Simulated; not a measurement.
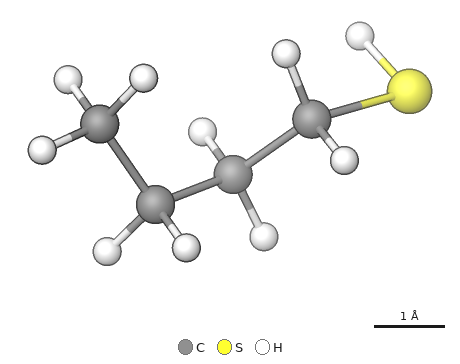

C4H10S, before the relaxation. A ball-and-stick model, seen at a tilt.

The start comes from PBE-D4/def2-SVP.

Computed with RKS PBE0-D4/def2-TZVP.

Input
```yaml
crystal:
  periodic: [false, false, false]
  atoms:
    - {symbol: C, position_ang: [-1.680087, -0.589777, -0.627234]}
    - {symbol: C, position_ang: [-0.353083, -1.190306, -0.155004]}
    - {symbol: C, position_ang: [0.827619, -0.206265, -0.133940]}
    - {symbol: C, position_ang: [0.670775, 0.934038, 0.873323]}
    - {symbol: S, position_ang: [2.134850, 2.034300, 1.005111]}
    - {symbol: H, position_ang: [-2.043595, 0.209656, 0.050612]}
    - {symbol: H, position_ang: [-2.476149, -1.359738, -0.678883]}
    - {symbol: H, position_ang: [-1.582049, -0.145019, -1.640201]}
    - {symbol: H, position_ang: [-0.082771, -2.042382, -0.815287]}
    - {symbol: H, position_ang: [-0.480150, -1.628834, 0.860332]}
    - {symbol: H, position_ang: [1.767700, -0.750175, 0.097283]}
    - {symbol: H, position_ang: [0.967945, 0.225601, -1.150904]}
    - {symbol: H, position_ang: [-0.225671, 1.552367, 0.664178]}
    - {symbol: H, position_ang: [0.544152, 0.531152, 1.900910]}
    - {symbol: H, position_ang: [2.077313, 2.507481, -0.272297]}
basis:
  gaussian: {orbitals: def2-TZVP}
hamiltonian: {xc: pbe0, dispersion: d4}
relax: {f_tol: 0.005, max_steps: 150}
```

Run as
```bash
dft run in.yaml --threads 4 --pin off --events-out ev --progress --plain --max-ram 10444MiB
```

Q: Predict the outcome.

A: The largest move after the best rigid fit is that of S5, 0.043 Å. By element the largest moves are S 0.043 Å, H 0.039 Å, C 0.023 Å. Near-neighbour distances that change, for instance: C4–S5 1.836 → 1.812 Å, S5–H15 1.363 → 1.343 Å, C1–H6 1.109 → 1.092 Å, C2–H10 1.113 → 1.096 Å. Over 4 geometry steps the energy falls by 6.02 kJ/mol. The largest force component goes from 0.58 to 0.005 eV/Å. The run took 13 s on 4 threads of Intel Xeon 6975P-C, on a shared host.

Step by step:

```json
{"step": "0", "E − E(0), kJ/mol": "0.00", "largest force component, eV/Å": "0.5751"}
{"step": "1", "E − E(0), kJ/mol": "-5.41", "largest force component, eV/Å": "0.1871"}
{"step": "2", "E − E(0), kJ/mol": "-5.98", "largest force component, eV/Å": "0.0522"}
{"step": "3", "E − E(0), kJ/mol": "-6.02", "largest force component, eV/Å": "0.0319"}
{"step": "4", "E − E(0), kJ/mol": "-6.02", "largest force component, eV/Å": "0.0050"}
```

The structure at the end:

```xyz
15

C    -1.6610   -0.5786   -0.6209
C    -0.3475   -1.1823   -0.1493
C     0.8226   -0.2046   -0.1370
C     0.6594    0.9225    0.8661
S     2.0988    2.0154    0.9908
H    -2.0153    0.2078    0.0494
H    -2.4458   -1.3363   -0.6750
H    -1.5547   -0.1404   -1.6177
H    -0.0859   -2.0237   -0.7987
H    -0.4746   -1.6046    0.8545
H     1.7497   -0.7389    0.0893
H     0.9512    0.2225   -1.1388
H    -0.2245    1.5274    0.6589
H     0.5391    0.5181    1.8756
H     2.0554    2.4778   -0.2693
```
